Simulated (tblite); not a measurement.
# C₅H₉BOSi: frequency calculation

System: C₅H₉BOSi, SMILES Bc1ccc([SiH2]C)o1.
Method: GFN2-xTB harmonic vibrations, gas phase (tblite 0.8.0).

It belongs to a series of runs on one base structure; here: H on C replaced by BH2.

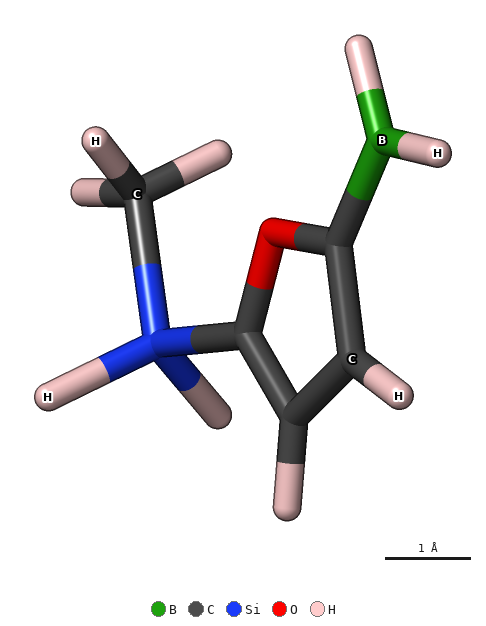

Figure 1. The structure (stick view, seen at a tilt). Bond lengths as drawn: B–C 1.52 Å, B–H 1.17 Å, C–C 1.38 to 1.40 Å, C–H 1.07 to 1.09 Å, C–O 1.34 to 1.36 Å, C–Si 1.88 to 1.89 Å and H–Si 1.47 Å.

Input:
```
{"job": {"kind": "ir", "xc": "GFN2-xTB", "basis": "xTB"}, "charge": 0, "multiplicity": 1}
B      2.901707     1.222455     0.332722
C      1.844793     0.137415     0.224854
C      1.950451    -1.229225    -0.007527
C      0.654646    -1.751293    -0.014674
C     -0.195938    -0.689129     0.212683
Si    -2.067277    -0.566097     0.342433
C     -2.504692     1.268893     0.504826
O      0.520985     0.431184     0.354799
H      2.579803     2.326960     0.536197
H      4.025927     0.931993     0.206466
H      2.866904    -1.765795    -0.154504
H      0.357641    -2.769637    -0.167073
H     -2.652786    -1.160287    -0.866831
H     -2.509926    -1.326865     1.518922
H     -2.032200     1.708087     1.379103
H     -2.170184     1.831772    -0.362237
H     -3.576851     1.411598     0.599392
```

The first line tells a small driver script what to run in tblite; the rest is the geometry in Å.

Launched with:
```bash
OMP_NUM_THREADS=1 python <driver script> task.json out
```

The program's output:
```
mode    cm-1     km/mol
  1     -12.7      0.32
  2      93.8      0.19
  3      99.2      0.00
  4     128.7      0.45
  5     203.4      2.57
  6     210.4      0.81
  7     300.3      1.43
  8     312.2      0.04
  9     434.8     12.99
 10     455.7     60.12
 11     556.4      7.42
 12     618.7     14.89
 13     644.7      0.89
 14     669.0    106.96
 15     678.6    120.07
 16     764.5     73.44
 17     787.1    214.42
 18     813.2    121.50
 19     815.1     13.31
 20     824.7      0.03
 21     826.8    105.16
 22     838.3    249.58
 23     858.5      0.14
 24     931.3     39.23
 25     967.9      3.40
 26    1049.3     21.22
 27    1127.0     15.62
 28    1162.2     43.60
 29    1210.3    119.38
 30    1238.9     79.48
 31    1369.6      7.17
 32    1374.7      5.94
 33    1426.7     58.40
 34    1477.2      0.12
 35    1480.1      0.24
 36    1513.7     69.66
 37    2208.7    445.56
 38    2223.0    196.81
 39    2647.7    154.26
 40    2687.4    128.33
 41    3036.3     26.86
 42    3039.3     19.14
 43    3046.1     22.64
 44    3164.7     18.04
 45    3175.6     33.04
```

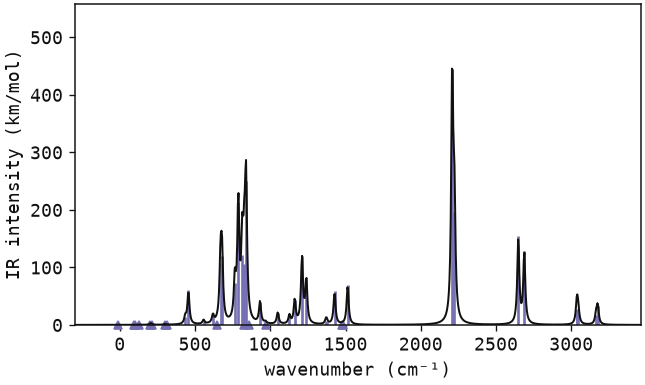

Figure 2. Harmonic infrared spectrum, unscaled: sticks (degenerate modes added up, dark ones marked on the axis) with a Lorentzian envelope of 16 cm⁻¹ full width, scaled to the tallest stick; imaginary modes are drawn at negative wavenumbers. 45 modes from 13i to 3176 cm⁻¹, 1 imaginary beyond 8i (13i cm⁻¹): not a clean minimum; so soft a mode can be a shallow saddle, an incomplete relaxation or noise of the force constants. The strongest line is at 2209 cm⁻¹ (446 km/mol).

Key numbers:

| quantity | value |
| --- | --- |
| outcome | converged |
| total energy | −606.8257 eV |
| zero-point energy | 76.4700 kcal/mol |
| hardware | 1 CPU thread, shared host |
| wall time | 1 s |
| peak memory | 0.18 GiB |

Hardware: one thread of Arm Neoverse N1. The machine was shared with other jobs.
